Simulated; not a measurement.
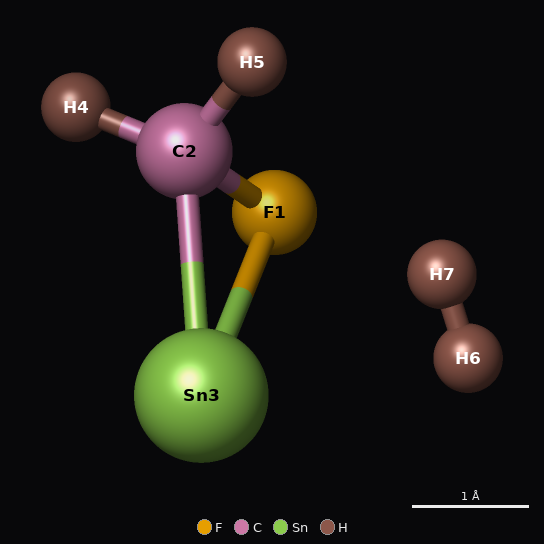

The atoms are numbered. State: charge +1, singlet. The computed structure is the end point of a PBE0-D4/def2-TZVP optimisation. No frequency run is at hand to confirm it as a minimum.

List the bonds and their lengths.

```tsv
bond	length (Å)
F1–C2	1.451
F1–Sn3	2.331
C2–Sn3	2.169
C2–H4	1.089
C2–H5	1.087
H6–H7	0.760
```

The PBE0-D4/def2-TZVP run behind this (7 atoms in its input) needed 98 s (wall time) on 2 threads of Arm Neoverse V1. The host was shared with other jobs. The program was a development build.
